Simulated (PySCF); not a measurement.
# NMR shielding calculation, with input and output: C7H14GeO

C7H14GeO, SMILES C[C](=O)[GeH]1[CH2]CCC[CH2]1, computed with GIAO PBE0/pcSseg-1 NMR shielding, non-relativistic, gas phase (PySCF 2.14.0).

The geometry comes from this level: GFN2-xTB. Figures and captions count atoms from 1; the log counts them from 0 in places.

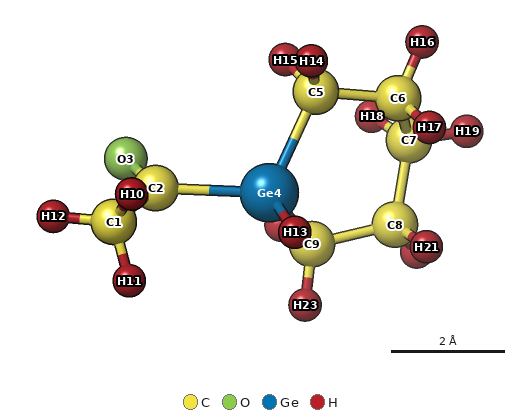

Figure 1. The structure as given in the input (ball-and-stick view, seen at a tilt; atoms are numbered from 1 in the order of the input). Sticks mark near contacts. Bond lengths as drawn: C–C 1.50 to 1.53 Å, C–Ge 1.99 to 2.03 Å, C–H 1.09 Å, C–O 1.20 Å and Ge–H 1.53 Å.

**Input**
```
{"job": {"xc": "PBE0", "basis": "pcSseg-1", "kind": "nmr", "pop": true}, "charge": 0, "multiplicity": 1}
C      3.711915     0.215956     0.344355
C      2.527174     0.047729    -0.552758
O      2.603849    -0.105636    -1.743326
Ge     0.692066     0.083506     0.309666
C     -0.344455    -1.568809    -0.066427
C     -1.829410    -1.329369     0.188688
C     -2.397059    -0.170790    -0.630275
C     -1.936603     1.202829    -0.143806
C     -0.473998     1.491134    -0.468243
H      3.690715    -0.572727     1.094832
H      3.618300     1.168376     0.863830
H      4.645201     0.180803    -0.213481
H      0.833006     0.288082     1.820351
H      0.004997    -2.409923     0.533398
H     -0.190124    -1.832771    -1.114266
H     -2.383869    -2.240816    -0.055255
H     -1.989439    -1.124763     1.250964
H     -2.113186    -0.296473    -1.678029
H     -3.487992    -0.209700    -0.574187
H     -2.562190     1.971256    -0.608361
H     -2.090472     1.266818     0.937009
H     -0.330987     1.487685    -1.550351
H     -0.202191     2.484588    -0.109536
```

The first line tells a small driver script what to run in PySCF; the rest is the geometry in Å.

Run on 1 CPU thread, shared host.

Command:
```bash
OMP_NUM_THREADS=1 python <driver script> task.json out
```

**Output**
```
coarse grid: 83464 points
cycle   1  E = -2426.2649653512  dE =  3.211e-01  |g| = 1.190e+00  |ddm| = 4.316e+00
cycle   2  E = -2425.7176508336  dE =  5.473e-01  |g| = 2.013e+00  |ddm| = 2.439e+00
cycle   3  E = -2426.4289308327  dE = -7.113e-01  |g| = 4.276e-01  |ddm| = 2.041e+00
cycle   4  E = -2426.4613232134  dE = -3.239e-02  |g| = 1.034e-01  |ddm| = 3.330e-01
cycle   5  E = -2426.4629434763  dE = -1.620e-03  |g| = 2.164e-02  |ddm| = 9.043e-02
cycle   6  E = -2426.4630604043  dE = -1.169e-04  |g| = 6.979e-03  |ddm| = 2.778e-02
cycle   7  E = -2426.4630710959  dE = -1.069e-05  |g| = 1.895e-03  |ddm| = 7.484e-03
cycle   8  E = -2426.4630718580  dE = -7.621e-07  |g| = 5.021e-04  |ddm| = 2.172e-03
final grid: 177912 points
cycle   9  E = -2426.4631233527  dE = -4.628e-09  |g| = 8.718e-04  |ddm| = 2.570e-03
cycle  10  E = -2426.4631229397  dE =  4.130e-07  |g| = 1.728e-03  |ddm| = 1.996e-03
cycle  11  E = -2426.4631235038  dE = -5.640e-07  |g| = 1.519e-04  |ddm| = 1.274e-03
cycle  12  E = -2426.4631235088  dE = -5.004e-09  |g| = 1.952e-05  |ddm| = 1.306e-04
cycle  13  E = -2426.4631235089  dE = -9.641e-11  |g| = 5.163e-06  |ddm| = 2.392e-05
```

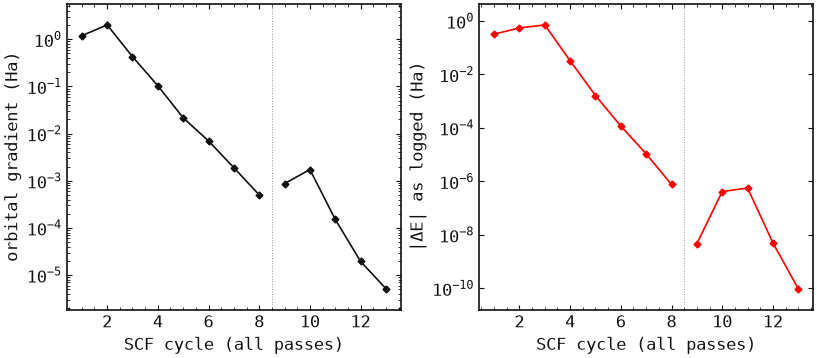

Figure 2. Convergence of the self-consistent field: orbital gradient and size of the energy change against the SCF cycle. The dotted line marks the change from a coarse to the final integration grid. The first 8 cycles use a coarse grid, the final grid takes over at cycle 9, and the field converges after 13 cycles in all.

```
converged SCF energy = -2426.4631235089

GIAO shielding tensors (ppm)
atom      isotropic    diamagn.    paramagn.     s11        s22        s33       span
  0 C      143.398     252.364    -108.967    110.179    129.642    190.372     80.193
  1 C      -54.340     255.934    -310.274   -149.823   -103.423     90.225    240.049
  2 O     -468.144     401.921    -870.065  -1255.431   -475.846    326.846   1582.277
  3 Ge    1473.531    2757.942   -1284.411   1402.847   1477.938   1539.807    136.960
  4 C      170.953     251.194     -80.241    159.421    168.154    185.283     25.862
  5 C      156.330     247.188     -90.858    147.896    155.419    165.676     17.780
  6 C      153.594     247.829     -94.235    147.404    154.509    158.868     11.464
  7 C      156.335     247.189     -90.854    147.893    155.418    165.692     17.799
  8 C      170.939     251.211     -80.272    159.395    168.154    185.268     25.873
  9 H       29.090      29.486      -0.396     26.112     29.588     31.571      5.459
 10 H       29.092      29.455      -0.362     26.117     29.583     31.577      5.460
 11 H       29.502      26.482       3.020     26.544     26.770     35.193      8.648
 12 H       26.936      31.897      -4.961     20.670     22.934     37.204     16.535
 13 H       30.512      31.730      -1.218     24.998     28.431     38.107     13.108
 14 H       30.639      32.626      -1.988     26.336     28.926     36.654     10.318
 15 H       29.534      29.288       0.246     23.713     27.784     37.105     13.392
 16 H       30.392      31.192      -0.800     27.001     28.511     35.663      8.662
 17 H       30.625      31.200      -0.575     27.964     28.427     35.484      7.521
 18 H       29.930      29.029       0.901     24.512     28.081     37.196     12.684
 19 H       29.534      29.252       0.282     23.713     27.784     37.105     13.393
 20 H       30.392      31.175      -0.783     26.999     28.512     35.664      8.666
 21 H       30.638      32.608      -1.970     26.337     28.927     36.651     10.314
 22 H       30.511      31.697      -1.186     24.997     28.429     38.105     13.108
```

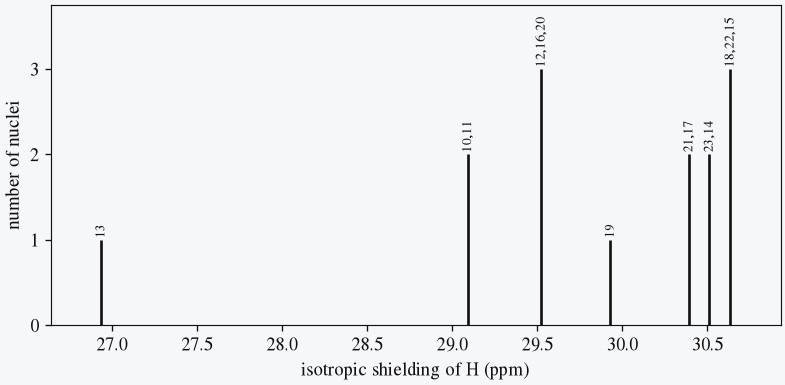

Figure 3. Isotropic shieldings of the hydrogen nuclei in this fixed geometry, labelled by atom number; shielding grows to the right, so chemical shift grows to the left. The least shielded is H13 (26.9 ppm), the most shielded H15 (30.6 ppm).

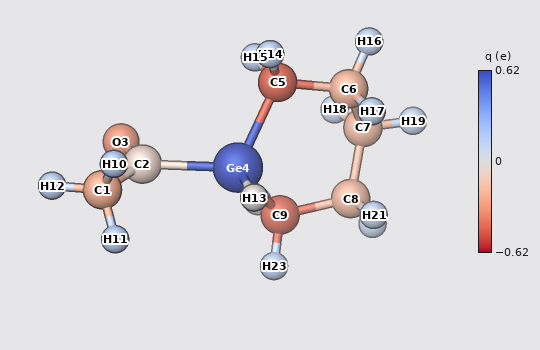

Figure 4. Mulliken charges, as the colour of each atom (ball-and-stick view, seen at a tilt; atoms are numbered from 1 in the order of the input). By element: C −0.46 to −0.08, O −0.35, Ge +0.59 and H −0.02 to +0.14 e.

**Key numbers**

| quantity | value |
| --- | --- |
| outcome | converged |
| total energy | −2426.463124 hartree |
| HOMO | −6.53 eV |
| LUMO | −0.81 eV |
| dipole moment | 2.09 D |
| isotropic shielding, C | −54.3 to 171.0 ppm |
| isotropic shielding, O | −468.1 ppm |
| isotropic shielding, Ge | 1473.5 ppm |
| isotropic shielding, H | 26.9 to 30.6 ppm |
| wall time | 60 s |
| peak memory | 1.2 GiB |

**Remarks**

Spin–orbit coupling is left out, which matters for the heavy atoms.

Hardware used: one thread of Arm Neoverse V1. The machine was shared with other jobs.
